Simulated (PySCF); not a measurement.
Geometry relaxation, with input and output: C3H7BO

- system: C3H7BO, SMILES C=CBOC
- method: PBE0-D3(BJ)/def2-SVP geometry optimisation, gas phase (PySCF 2.14.0)

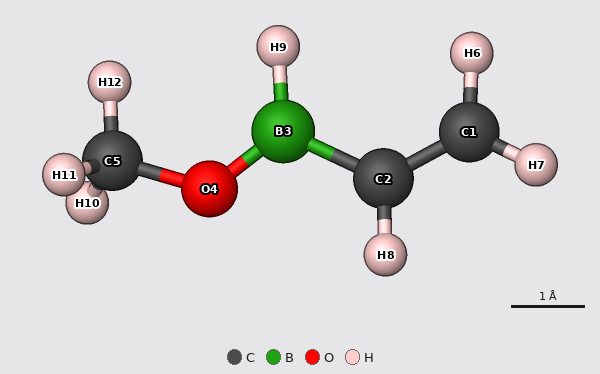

Figure 1. The structure as given in the input (ball-and-stick view, seen at a tilt; atoms are numbered from 1 in the order of the input). Bond lengths as drawn: B–C 1.58 Å, B–H 1.19 Å, B–O 1.28 Å, C–C 1.34 Å, C–H 1.06 to 1.11 Å and C–O 1.43 Å.

Key numbers:

```csv
quantity,value
outcome,converged
total energy,−218.197799 hartree
dipole moment,0.92 D
point group,Cs
hardware,"1 CPU thread, shared host"
wall time,21 s
peak memory,0.4 GiB
```

The input:
```
{"job": {"xc": "PBE0", "basis": "def2-SVP", "d3": "d3bj", "grid": 1, "shake": 0.01, "kind": "geom"}, "charge": 0, "multiplicity": 1}
C      2.613500    -0.053650     0.130200
C      1.378210    -0.581810     0.157160
B      0.026410     0.225540     0.094260
O     -1.048590    -0.476210     0.142790
C     -2.373860     0.062870     0.097220
H      2.716790     1.045500     0.054000
H      3.512530    -0.610290     0.166710
H      1.336720    -1.652140     0.223650
H      0.036850     1.415310     0.044620
H     -2.904110    -0.341160    -0.746660
H     -2.912820    -0.224260     1.025860
H     -2.341930     1.162040     0.042470
```

The first line tells a small driver script what to run in PySCF; the rest is the geometry in Å.

Launched with:
```bash
OMP_NUM_THREADS=1 python <driver script> task.json out
```

The program's output:
```
step   0  E = -218.18990939  max force = 0.073155
step   1  E = -218.19680771  max force = 0.021407
step   2  E = -218.19732923  max force = 0.011798
step   3  E = -218.19763285  max force = 0.006330
step   4  E = -218.19777994  max force = 0.001204
step   5  E = -218.19778583  max force = 0.001187
step   6  E = -218.19779896  max force = 0.000222
optimisation converged
```

Trajectory as extended XYZ (Å, eV, eV/Å), 7 frames, from step=0 to step=6:
```
12
Properties=species:S:1:pos:R:3:forces:R:3 step=0 energy=-5937.24985
C     2.6135   -0.0537    0.1302   -1.6335   1.5984  -0.1468
C     1.3782   -0.5818    0.1572    0.3006   0.7534  -0.0949
B     0.0264    0.2255    0.0943    3.3450   0.6419   0.1177
O    -1.0486   -0.4762    0.1428   -3.7618  -1.3559  -0.0279
C    -2.3739    0.0629    0.0972    0.9928   0.0931   1.1980
H     2.7168    1.0455    0.0540    0.1278  -0.3000   0.0357
H     3.5125   -0.6103    0.1667    1.1461  -0.8536   0.0713
H     1.3367   -1.6521    0.2236   -0.2416  -0.9724   0.0660
H     0.0369    1.4153    0.0446   -0.1372   0.6869  -0.1018
H    -2.9041   -0.3412   -0.7467   -0.3359  -0.3358  -0.7138
H    -2.9128   -0.2243    1.0259    0.2134   0.0273  -0.3133
H    -2.3419    1.1620    0.0425   -0.0156   0.0168  -0.0901
12
Properties=species:S:1:pos:R:3:forces:R:3 step=1 energy=-5937.43756
C     2.5764   -0.0085    0.1534    0.3804  -0.2052   0.0204
C     1.3952   -0.6384    0.1975   -0.1655  -0.2922   0.0074
B     0.0486    0.1220    0.1397   -0.7879  -0.4634   0.0731
O    -1.1357   -0.5732    0.1815    1.1008   0.5726  -0.0240
C    -2.3526    0.1051    0.0680   -0.3494  -0.1483  -0.2523
H     2.6469    1.0817    0.0871   -0.0337   0.0568  -0.0113
H     3.5345   -0.5581    0.1832   -0.2436   0.1924  -0.0090
H     1.3909   -1.7381    0.2624    0.0159   0.1312   0.0016
H     0.0050    1.3341    0.0585    0.0473   0.0431  -0.0292
H    -2.9045   -0.2904   -0.8080    0.0547   0.1122   0.1763
H    -2.9674   -0.0697    0.9639   -0.0115  -0.0200   0.0417
H    -2.2085    1.1897   -0.0617   -0.0074   0.0208   0.0053
12
Properties=species:S:1:pos:R:3:forces:R:3 step=2 energy=-5937.45175
C     2.5677   -0.0292    0.1587    0.0499  -0.0614   0.0088
C     1.3807   -0.6527    0.1990    0.1613   0.1919  -0.0238
B     0.0709    0.1689    0.1183   -0.4709  -0.6067   0.0425
O    -1.0946   -0.5314    0.1559    0.1759   0.4818  -0.0490
C    -2.3480    0.0962    0.0702   -0.0479  -0.0642   0.0009
H     2.6119    1.0630    0.0763    0.0728  -0.0072  -0.0009
H     3.5267   -0.5595    0.2043   -0.0187   0.0350  -0.0023
H     1.3493   -1.7474    0.2787   -0.0118   0.0460   0.0053
H     0.0581    1.3824    0.0220    0.0084  -0.0240  -0.0015
H    -2.8998   -0.2927   -0.8016    0.0426  -0.0013   0.0169
H    -2.9388   -0.1316    0.9719    0.0223  -0.0009  -0.0004
H    -2.2552    1.1902   -0.0282    0.0160   0.0109   0.0035
12
Properties=species:S:1:pos:R:3:forces:R:3 step=3 energy=-5937.46002
C     2.5872   -0.0260    0.1612   -0.3255   0.1390  -0.0182
C     1.3989   -0.6520    0.1985    0.0745   0.0133  -0.0102
B     0.0611    0.1288    0.1061   -0.0680   0.1525  -0.0366
O    -1.1153   -0.5280    0.1380   -0.1364  -0.0522  -0.0030
C    -2.3692    0.1076    0.0714    0.1769   0.0053   0.1511
H     2.6345    1.0660    0.0657    0.0327  -0.0265   0.0039
H     3.5436   -0.5479    0.2208    0.1177  -0.1016   0.0106
H     1.3852   -1.7428    0.2920    0.0108  -0.1083   0.0141
H     0.0550    1.3418   -0.0011    0.0283   0.0500   0.0081
H    -2.9289   -0.2556   -0.8009    0.0119  -0.0706  -0.0954
H    -2.9518   -0.1397    0.9740    0.0390   0.0068  -0.0255
H    -2.2713    1.2039   -0.0003    0.0382  -0.0076   0.0011
12
Properties=species:S:1:pos:R:3:forces:R:3 step=4 energy=-5937.46402
C     2.5765   -0.0231    0.1580    0.0255  -0.0400   0.0051
C     1.3889   -0.6461    0.1961   -0.0043   0.0619  -0.0090
B     0.0562    0.1430    0.1109   -0.0416  -0.0129  -0.0022
O    -1.1125   -0.5287    0.1479    0.0564   0.0080   0.0136
C    -2.3616    0.1030    0.0733    0.0062   0.0027   0.0050
H     2.6526    1.0670    0.0687   -0.0609  -0.0046  -0.0029
H     3.5270   -0.5637    0.2136    0.0359  -0.0168   0.0017
H     1.3717   -1.7396    0.2858    0.0084  -0.0075   0.0017
H     0.0482    1.3575    0.0098    0.0059   0.0025   0.0001
H    -2.9108   -0.2756   -0.8024   -0.0180   0.0014  -0.0093
H    -2.9469   -0.1354    0.9752   -0.0067   0.0052  -0.0037
H    -2.2604    1.1978   -0.0113   -0.0069   0.0001   0.0000
12
Properties=species:S:1:pos:R:3:forces:R:3 step=5 energy=-5937.46418
C     2.5764   -0.0271    0.1565    0.0036   0.0328  -0.0024
C     1.3890   -0.6489    0.1959   -0.0017  -0.0568   0.0058
B     0.0573    0.1425    0.1142   -0.0229  -0.0353   0.0009
O    -1.1113   -0.5291    0.1528    0.0610   0.0203   0.0091
C    -2.3586    0.1047    0.0736   -0.0254  -0.0010  -0.0240
H     2.6285    1.0641    0.0679    0.0422   0.0096  -0.0024
H     3.5339   -0.5588    0.2091   -0.0304   0.0139  -0.0019
H     1.3717   -1.7431    0.2845   -0.0087   0.0073   0.0002
H     0.0511    1.3573    0.0143    0.0029  -0.0040  -0.0022
H    -2.9071   -0.2763   -0.8026   -0.0054   0.0118   0.0133
H    -2.9470   -0.1282    0.9746   -0.0079  -0.0002   0.0039
H    -2.2550    1.1989   -0.0153   -0.0074   0.0016  -0.0003
12
Properties=species:S:1:pos:R:3:forces:R:3 step=6 energy=-5937.46454
C     2.5758   -0.0254    0.1560    0.0031  -0.0027  -0.0005
C     1.3899   -0.6510    0.1962   -0.0041   0.0037   0.0008
B     0.0578    0.1397    0.1135   -0.0114  -0.0006  -0.0048
O    -1.1119   -0.5286    0.1522   -0.0043   0.0003   0.0049
C    -2.3602    0.1056    0.0739    0.0045   0.0003   0.0010
H     2.6341    1.0656    0.0659    0.0008  -0.0014  -0.0012
H     3.5320   -0.5578    0.2094    0.0006  -0.0007  -0.0003
H     1.3740   -1.7448    0.2861    0.0025   0.0019   0.0011
H     0.0534    1.3544    0.0121    0.0036   0.0010  -0.0010
H    -2.9103   -0.2727   -0.8019    0.0024  -0.0013  -0.0003
H    -2.9484   -0.1290    0.9748    0.0009  -0.0005   0.0005
H    -2.2574    1.2002   -0.0127    0.0016  -0.0001  -0.0001
```

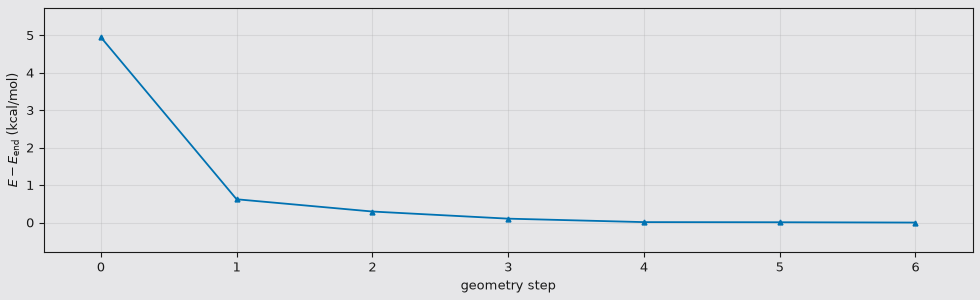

Figure 2. Progress of the relaxation, step by step (steps are counted from 0).

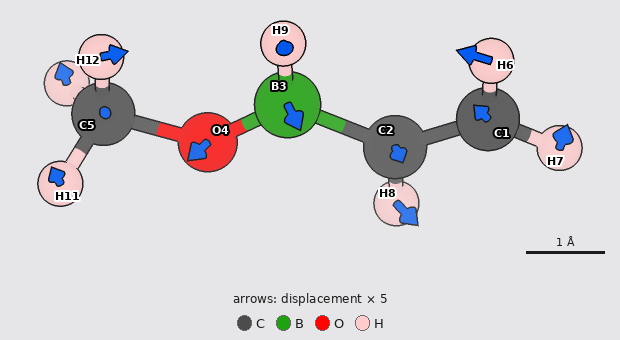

Figure 3. The starting structure with the displacements as blue arrows, magnified 5 times (ball-and-stick view, seen at a tilt). The two geometries are laid on each other by the best rigid fit. After 6 geometry steps the energy has fallen by 4.95 kcal/mol. The largest force component goes from 3.8 to 0.011 eV/Å. The largest moves after the best rigid fit, 0.10 Å, are those of H6 and H8. By element the largest moves are H 0.10 Å, B 0.09 Å, O 0.08 Å, C 0.06 Å. Among the contacts that change: B3–O4 1.285 → 1.348 Å, C1–H7 1.058 → 1.096 Å, O4–C5 1.431 → 1.402 Å, B3–H9 1.191 → 1.219 Å. Among the angles that change: C1–C2–B3 125.9° → 121.3°, O4–B3–H9 123.7° → 119.6°, C2–B3–O4 115.9° → 119.4°. (Atoms are counted from 1 in the order of the input.)

Hardware: one thread of Arm Neoverse V1. The machine was shared with other jobs.
